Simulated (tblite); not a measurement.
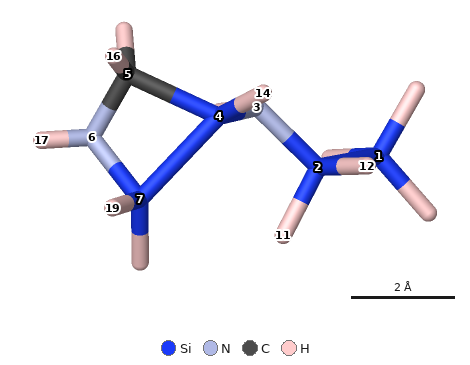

Figure 1. The input geometry (stick view, seen at a tilt; atoms are numbered from 1 in the order of the input). Bond lengths as drawn: C–H 1.10 Å, C–N 1.49 Å, C–Si 1.96 Å, H–N 1.01 Å, H–Si 1.48 to 1.49 Å, N–Si 1.68 to 1.72 Å and Si–Si 2.26 to 2.34 Å.

**Run report: CH12N2Si4, geometry relaxation (part 1 of 4)**

CH12N2Si4, computed with GFN2-xTB geometry optimisation, gas phase (tblite 0.8.0).

It belongs to a series of runs on one base structure; here: constitutional isomer.

What the program printed
```
step      E/eV     max force
  0    -571.48153    2.974
  1    -571.70591    0.964
  2    -571.79264    0.701
  3    -571.85475    0.694
  4    -571.93544    0.754
  5    -572.00494    0.606
  6    -572.05679    0.490
  7    -572.08962    0.365
  8    -572.12364    0.403
  9    -572.15594    0.375
 10    -572.17868    0.286
 11    -572.19411    0.291
 12    -572.20582    0.296
 13    -572.21883    0.268
 14    -572.23287    0.249
 15    -572.24373    0.180
 16    -572.24961    0.138
 17    -572.25341    0.156
 18    -572.25792    0.179
 19    -572.26391    0.194
 20    -572.27074    0.195
 21    -572.27743    0.190
 22    -572.28351    0.270
 23    -572.28938    0.201
 24    -572.29539    0.217
 25    -572.30228    0.190
 26    -572.30811    0.169
 27    -572.31386    0.249
 28    -572.32011    0.256
 29    -572.32718    0.223
 30    -572.33305    0.159
 31    -572.33830    0.170
 32    -572.34182    0.157
 33    -572.34530    0.162
 34    -572.34828    0.151
 35    -572.35095    0.176
 36    -572.35316    0.118
 37    -572.35562    0.129
 38    -572.35822    0.122
 39    -572.36045    0.121
 40    -572.36159    0.080
 41    -572.36235    0.064
 42    -572.36320    0.060
 43    -572.36425    0.083
 44    -572.36526    0.076
 45    -572.36605    0.073
 46    -572.36673    0.098
 47    -572.36757    0.098
 48    -572.36867    0.108
 49    -572.36979    0.074
 50    -572.37051    0.053
 51    -572.37085    0.083
 52    -572.37129    0.061
 53    -572.37177    0.045
 54    -572.37228    0.056
 55    -572.37264    0.053
 56    -572.37296    0.053
 57    -572.37322    0.039
 58    -572.37349    0.039
 59    -572.37374    0.034
 60    -572.37396    0.037
 61    -572.37414    0.035
 62    -572.37432    0.042
 63    -572.37458    0.052
 64    -572.37499    0.062
 65    -572.37550    0.053
 66    -572.37592    0.041
 67    -572.37615    0.027
 68    -572.37628    0.034
 69    -572.37643    0.033
 70    -572.37666    0.041
 71    -572.37694    0.048
 72    -572.37717    0.032
 73    -572.37733    0.037
 74    -572.37746    0.031
 75    -572.37763    0.036
 76    -572.37788    0.050
 77    -572.37821    0.053
 78    -572.37855    0.048
 79    -572.37881    0.039
 80    -572.37902    0.033
 81    -572.37925    0.032
 82    -572.37956    0.041
 83    -572.37992    0.061
 84    -572.38027    0.057
 85    -572.38056    0.073
 86    -572.38085    0.051
 87    -572.38113    0.044
 88    -572.38158    0.037
 89    -572.38181    0.037
 90    -572.38218    0.037
 91    -572.38251    0.041
 92    -572.38301    0.061
 93    -572.38366    0.058
 94    -572.38440    0.087
 95    -572.38519    0.052
 96    -572.38562    0.050
 97    -572.38582    0.033
 98    -572.38619    0.032
 99    -572.38674    0.064
100    -572.38733    0.050
101    -572.38766    0.187
102    -572.38803    0.068
103    -572.38830    0.032
104    -572.38872    0.039
105    -572.38904    0.077
106    -572.38938    0.060
107    -572.38956    0.042
108    -572.38969    0.028
109    -572.38989    0.030
110    -572.39018    0.044
111    -572.39049    0.042
112    -572.39070    0.026
113    -572.39082    0.023
114    -572.39088    0.020
115    -572.39094    0.017
116    -572.39101    0.020
117    -572.39110    0.020
118    -572.39121    0.026
119    -572.39132    0.021
120    -572.39140    0.010
121    -572.39142    0.008
```

Trajectory as extended XYZ (Å, eV, eV/Å), 43 of the 122 frames kept, from step=0 to step=121
```
19
Properties=species:S:1:pos:R:3:forces:R:3 step=0 energy=-571.48153
Si    3.8717   -0.0342   -0.5650   -0.4300   0.1950   0.0140
Si    1.8051    0.2112    0.4977    2.5280  -0.6830   1.4090
N     0.5353    0.5808   -0.5402   -1.0570   0.0600  -1.1570
Si   -0.9236    0.8269    0.3183   -1.6500   1.2380   0.4570
C    -2.4916    0.5573   -0.8216    1.0260   0.2760  -0.3280
N    -2.5971   -0.8970   -0.5266   -0.8270   0.7810  -0.3040
Si   -2.1047   -0.9216    1.1171    0.4330  -1.0960   1.4570
H     3.7809   -1.0874   -1.6018    0.2040   0.1900   0.1320
H     4.2873    1.2366   -1.2151    0.0540  -0.3960   0.1120
H     4.9090   -0.4281    0.4192   -0.2070   0.0970  -0.3100
H     1.4537   -1.0712    1.1763    0.1030   0.2600   0.0990
H     1.9034    1.2593    1.5482   -0.2350  -0.2290  -0.2630
H     0.3674   -0.1814   -1.1866    0.1810   0.2380  -0.3440
H    -0.9434    2.1239    1.0370    0.2220  -0.1570  -0.3080
H    -2.2760    0.7941   -1.8755   -0.4970  -0.4400   0.1250
H    -3.3463    1.1684   -0.4898    0.2550  -0.3460  -0.1640
H    -3.5232   -1.2862   -0.6383   -0.0540   0.0220  -0.7770
H    -1.4145   -2.2139    1.3882   -0.4460   0.1970   0.0260
H    -3.3032   -0.6282    1.9511    0.3970  -0.2080   0.1240
19
Properties=species:S:1:pos:R:3:forces:R:3 step=3 energy=-571.85475
Si    3.8589   -0.0271   -0.5688    0.0770  -0.0500  -0.0820
Si    1.8750    0.1895    0.5288   -0.5280   0.0570  -0.2210
N     0.5136    0.5791   -0.5347    0.0160  -0.3770   0.5830
Si   -0.9861    0.8717    0.3287    0.3680  -0.1480  -0.0140
C    -2.4587    0.5704   -0.8289   -0.2140  -0.1360  -0.1300
N    -2.6252   -0.8605   -0.5065   -0.1740   0.0020   0.4170
Si   -2.0915   -0.9573    1.1595   -0.0550   0.2780  -0.1940
H     3.7941   -1.0756   -1.5943    0.1310   0.0350  -0.0280
H     4.2920    1.2148   -1.2101    0.1120  -0.0330  -0.0570
H     4.8968   -0.4219    0.3988   -0.0320   0.0370  -0.1500
H     1.4616   -1.0605    1.1879    0.1280  -0.0180   0.2260
H     1.8905    1.2503    1.5390   -0.0830  -0.0060   0.0160
H     0.3748   -0.1712   -1.2131    0.0920   0.4620   0.0480
H    -0.9295    2.1335    1.0257    0.1270   0.4380   0.0090
H    -2.3021    0.7686   -1.8842   -0.1430  -0.2560  -0.2590
H    -3.3269    1.1500   -0.5034    0.0100   0.1050  -0.1130
H    -3.5308   -1.2784   -0.6927    0.1190   0.2690  -0.5340
H    -1.4353   -2.2215    1.3945   -0.0800  -0.4290   0.1280
H    -3.2811   -0.6449    1.9664    0.1290  -0.2310   0.3570
19
Properties=species:S:1:pos:R:3:forces:R:3 step=6 energy=-572.05679
Si    3.8491   -0.0251   -0.5828   -0.0980   0.0110   0.0060
Si    1.8748    0.1732    0.5344   -0.0730  -0.0530   0.2320
N     0.4968    0.5309   -0.4476   -0.1060   0.0870  -0.2330
Si   -1.0055    0.9012    0.3449    0.1080  -0.1570   0.1640
C    -2.4522    0.5655   -0.8513   -0.1570   0.0060   0.0380
N    -2.6819   -0.8206   -0.4395    0.0490  -0.0950  -0.3860
Si   -2.0826   -0.9641    1.1805   -0.1200  -0.0210  -0.0880
H     3.8281   -1.0636   -1.5973    0.0360  -0.1840  -0.2540
H     4.3163    1.1927   -1.2173    0.1040   0.2210  -0.1680
H     4.8852   -0.4120    0.3598    0.2020  -0.0660   0.1500
H     1.4917   -1.0553    1.2385    0.1500  -0.1670   0.2490
H     1.8644    1.2412    1.5324    0.0100   0.0800   0.0780
H     0.3946   -0.0948   -1.2383   -0.0150   0.2560   0.0430
H    -0.8953    2.2036    1.0084    0.0280   0.0210  -0.1890
H    -2.3493    0.6984   -1.9312    0.1060  -0.2240   0.0500
H    -3.3096    1.1549   -0.5370   -0.1870   0.4370  -0.1180
H    -3.5198   -1.2333   -0.8261    0.0960  -0.0620   0.0490
H    -1.4762   -2.2845    1.4181   -0.1780   0.0700  -0.0300
H    -3.2385   -0.6993    2.0439    0.0480  -0.1590   0.4060
19
Properties=species:S:1:pos:R:3:forces:R:3 step=9 energy=-572.15594
Si    3.8394   -0.0240   -0.5946    0.1690  -0.0180  -0.0790
Si    1.8611    0.1563    0.5647    0.2470  -0.0820   0.0760
N     0.4841    0.5192   -0.4138    0.1320   0.2090  -0.0020
Si   -1.0112    0.8977    0.3726   -0.3550   0.0600  -0.1040
C    -2.4708    0.5711   -0.8575    0.0710   0.2240   0.0640
N    -2.7055   -0.8085   -0.4435    0.0530   0.1140   0.0350
Si   -2.1039   -0.9722    1.1772   -0.3170  -0.1710   0.0250
H     3.8531   -1.0761   -1.6298   -0.0200   0.1290   0.0590
H     4.3417    1.2038   -1.2422   -0.1080  -0.1500   0.0450
H     4.9011   -0.4132    0.3527   -0.0910   0.0350  -0.0830
H     1.5320   -1.0756    1.3055    0.0990  -0.0310   0.1260
H     1.8506    1.2479    1.5416    0.0260   0.0230   0.0710
H     0.4025   -0.0178   -1.2580   -0.0390   0.0050  -0.1850
H    -0.8716    2.2455    0.9691   -0.0410  -0.2190  -0.2030
H    -2.3600    0.6277   -1.9483    0.1640   0.0810   0.2190
H    -3.3203    1.2148   -0.5780    0.0890  -0.0210  -0.1910
H    -3.5031   -1.2200   -0.8981   -0.0880  -0.2700   0.1530
H    -1.5267   -2.3116    1.4263   -0.1330   0.1630  -0.1280
H    -3.2023   -0.7558    2.1469    0.1430  -0.0850   0.1020
19
Properties=species:S:1:pos:R:3:forces:R:3 step=12 energy=-572.20582
Si    3.8495   -0.0266   -0.6041   -0.0720  -0.0220   0.0580
Si    1.8711    0.1451    0.5826   -0.0370   0.0560  -0.1160
N     0.4906    0.5364   -0.4081    0.0200  -0.0830   0.0780
Si   -1.0318    0.8899    0.3730    0.1790  -0.1200  -0.0590
C    -2.4772    0.5884   -0.8536   -0.0110  -0.1420  -0.0660
N    -2.7124   -0.7991   -0.4517   -0.2570   0.0220   0.1450
Si   -2.1458   -0.9838    1.1731    0.0360   0.1440   0.0310
H     3.8589   -1.0716   -1.6417   -0.0150   0.0790   0.0290
H     4.3402    1.1992   -1.2509   -0.0690  -0.0680   0.0120
H     4.9036   -0.4122    0.3466   -0.0160   0.0110  -0.0560
H     1.5607   -1.0887    1.3464    0.0820   0.1050  -0.0010
H     1.8512    1.2527    1.5542    0.0490  -0.1000  -0.0140
H     0.4019    0.0191   -1.2741    0.0710   0.1410   0.1470
H    -0.8700    2.2371    0.9300   -0.0690  -0.0100  -0.0680
H    -2.3371    0.6143   -1.9327    0.1860   0.2050  -0.0880
H    -3.3235    1.2452   -0.6141   -0.0060  -0.0720  -0.0800
H    -3.5011   -1.2452   -0.8980    0.0040  -0.0380   0.0790
H    -1.5602   -2.3047    1.4120   -0.0310  -0.0850  -0.1220
H    -3.1783   -0.7864    2.2037   -0.0440  -0.0220   0.0910
19
Properties=species:S:1:pos:R:3:forces:R:3 step=14 energy=-572.23287
Si    3.8496   -0.0300   -0.6056   -0.2080   0.0140   0.0960
Si    1.8806    0.1413    0.5837   -0.0620   0.0320   0.0700
N     0.4973    0.5395   -0.3912   -0.0490  -0.1190  -0.0680
Si   -1.0364    0.8788    0.3664    0.1530  -0.0900   0.1400
C    -2.4782    0.5884   -0.8582   -0.0500  -0.1380  -0.1060
N    -2.7439   -0.7854   -0.4355   -0.1990  -0.0570   0.0140
Si   -2.1695   -0.9813    1.1780    0.1960   0.0910   0.1240
H     3.8623   -1.0578   -1.6439   -0.0270  -0.0920  -0.1080
H     4.3316    1.1851   -1.2536   -0.0040   0.1250  -0.0670
H     4.9006   -0.4091    0.3333    0.1260  -0.0470   0.0810
H     1.5880   -1.0847    1.3732    0.0650   0.1200  -0.0710
H     1.8552    1.2448    1.5601    0.0720  -0.0760  -0.0200
H     0.4094    0.0558   -1.2753    0.1240   0.0830   0.1080
H    -0.8747    2.2314    0.8973   -0.0770   0.0820   0.0000
H    -2.3067    0.6245   -1.9317    0.1460   0.0400  -0.1290
H    -3.3219    1.2526   -0.6475   -0.0490   0.0280  -0.0230
H    -3.5025   -1.2653   -0.8966   -0.0510   0.0610   0.0210
H    -1.5868   -2.3098    1.3909   -0.0220  -0.0800  -0.1210
H    -3.1637   -0.8098    2.2489   -0.0830   0.0220   0.0580
19
Properties=species:S:1:pos:R:3:forces:R:3 step=17 energy=-572.25341
Si    3.8370   -0.0315   -0.6028    0.0820  -0.0030  -0.0470
Si    1.8831    0.1394    0.5926    0.0130   0.0260   0.0380
N     0.4989    0.5313   -0.3735   -0.0280  -0.0090   0.0400
Si   -1.0362    0.8671    0.3736   -0.0940   0.0510   0.0200
C    -2.4811    0.5808   -0.8692    0.0430   0.0240   0.0410
N    -2.7850   -0.7747   -0.4143    0.0530   0.0220   0.0500
Si   -2.1763   -0.9761    1.1921   -0.0260  -0.0650  -0.0100
H     3.8638   -1.0539   -1.6552   -0.0580  -0.0310  -0.0130
H     4.3246    1.1832   -1.2618   -0.0560   0.0510  -0.0010
H     4.9075   -0.4099    0.3264    0.0100  -0.0120   0.0050
H     1.6178   -1.0731    1.3937   -0.0010  -0.0290  -0.0100
H     1.8638    1.2343    1.5658    0.0670   0.0620   0.0760
H     0.4285    0.0950   -1.2761    0.0910  -0.0520  -0.1070
H    -0.8838    2.2381    0.8690   -0.0760   0.0270   0.0250
H    -2.2729    0.6258   -1.9416    0.0440  -0.1410   0.0500
H    -3.3209    1.2619   -0.6814    0.0500   0.0050  -0.0540
H    -3.5110   -1.2738   -0.9025   -0.1140   0.0480   0.0470
H    -1.6144   -2.3241    1.3634   -0.0110  -0.0200  -0.0930
H    -3.1532   -0.8306    2.2945    0.0120   0.0470  -0.0580
19
Properties=species:S:1:pos:R:3:forces:R:3 step=20 energy=-572.27074
Si    3.8396   -0.0332   -0.6064    0.0960  -0.0120  -0.0500
Si    1.8856    0.1483    0.6067    0.0740   0.0610  -0.1370
N     0.4934    0.5198   -0.3642    0.0560  -0.0550   0.0180
Si   -1.0459    0.8638    0.3851    0.0870   0.0080  -0.1380
C    -2.4759    0.5745   -0.8702    0.0220  -0.0150   0.0420
N    -2.8078   -0.7695   -0.3961   -0.0270   0.0200  -0.0680
Si   -2.1801   -0.9817    1.2018   -0.1010  -0.0190  -0.1290
H     3.8473   -1.0615   -1.6681   -0.0320   0.1070   0.1240
H     4.3041    1.1990   -1.2687   -0.0640  -0.1020   0.0620
H     4.9192   -0.4153    0.3273   -0.1110   0.0410  -0.1420
H     1.6373   -1.0680    1.3982   -0.0370  -0.0820   0.0520
H     1.8903    1.2389    1.5868    0.0190   0.0510   0.0430
H     0.4655    0.1097   -1.2883   -0.0290   0.0830   0.1730
H    -0.9141    2.2467    0.8581   -0.0470  -0.0050   0.0350
H    -2.2304    0.6010   -1.9375   -0.0360  -0.1630   0.1000
H    -3.3118    1.2693   -0.7153    0.0710  -0.0180  -0.0690
H    -3.5433   -1.2662   -0.8808    0.0220   0.1420   0.1190
H    -1.6323   -2.3380    1.3169    0.0090  -0.0530  -0.0060
H    -3.1506   -0.8281    2.3073    0.0270   0.0120  -0.0280
19
Properties=species:S:1:pos:R:3:forces:R:3 step=23 energy=-572.28938
Si    3.8471   -0.0347   -0.6152   -0.1840   0.0470   0.0670
Si    1.9024    0.1599    0.6129    0.0500  -0.0710   0.1490
N     0.4962    0.5031   -0.3427    0.0990   0.0370   0.0040
Si   -1.0483    0.8621    0.3843    0.0890  -0.0610   0.0480
C    -2.4668    0.5662   -0.8699    0.0020  -0.0160  -0.0610
N    -2.8370   -0.7554   -0.3791   -0.0370  -0.0160  -0.0600
Si   -2.1940   -0.9923    1.1998    0.0880   0.0050   0.0080
H     3.8286   -1.0559   -1.6681   -0.0090  -0.0140  -0.0150
H     4.2770    1.2019   -1.2702    0.0320   0.0280  -0.0310
H     4.9191   -0.4157    0.3077    0.0550  -0.0050  -0.0320
H     1.6577   -1.0681    1.4122    0.0040   0.0910  -0.0490
H     1.9189    1.2467    1.6110    0.0020  -0.0510  -0.0850
H     0.4998    0.1406   -1.2853   -0.0940   0.0690   0.1320
H    -0.9499    2.2568    0.8466   -0.0170  -0.0760   0.0070
H    -2.1915    0.5488   -1.9256   -0.0240  -0.1010  -0.0750
H    -3.2924    1.2775   -0.7644    0.0180   0.0490  -0.0300
H    -3.5804   -1.2412   -0.8548   -0.0780   0.0800   0.0160
H    -1.6561   -2.3612    1.2678   -0.0290   0.0260   0.0430
H    -3.1402   -0.8299    2.3254    0.0320  -0.0210  -0.0360
19
Properties=species:S:1:pos:R:3:forces:R:3 step=26 energy=-572.30811
Si    3.8296   -0.0293   -0.6203    0.0370   0.0190  -0.0110
Si    1.9297    0.1614    0.6455   -0.0740  -0.0290   0.0850
N     0.5143    0.4833   -0.2966   -0.0150   0.1370   0.0320
Si   -1.0423    0.8512    0.3915   -0.1170  -0.0640   0.0300
C    -2.4538    0.5531   -0.8832    0.0590  -0.0010  -0.0740
N    -2.8899   -0.7306   -0.3551    0.0110   0.0430   0.0530
Si   -2.2028   -1.0065    1.1977    0.0310   0.0060  -0.0040
H     3.8074   -1.0481   -1.6723   -0.0450  -0.0360  -0.0520
H     4.2502    1.2065   -1.2798    0.0270   0.0600  -0.0480
H     4.9267   -0.4149    0.2688    0.0750  -0.0020   0.0040
H     1.6927   -1.0577    1.4384   -0.0190  -0.0560   0.0650
H     1.9532    1.2498    1.6310    0.0140   0.0410   0.0150
H     0.5321    0.2100   -1.2642   -0.0290  -0.0050  -0.0220
H    -0.9940    2.2652    0.8259    0.0170  -0.1680   0.0090
H    -2.1494    0.4513   -1.9279   -0.0190   0.0460  -0.0630
H    -3.2586    1.2999   -0.8445    0.1250  -0.0350  -0.0270
H    -3.6420   -1.1907   -0.8375   -0.1310  -0.0180   0.0320
H    -1.7025   -2.3960    1.2140   -0.0180   0.0910   0.0760
H    -3.1104   -0.8485    2.3610    0.0710  -0.0270  -0.0970
```

The GFN2-xTB geometry optimisation behind this (19 atoms in its input) took 3.9 s on one thread of Intel Xeon at 2.5 GHz, with a peak memory of 0.18 GiB. The host was shared, so the time is rough.
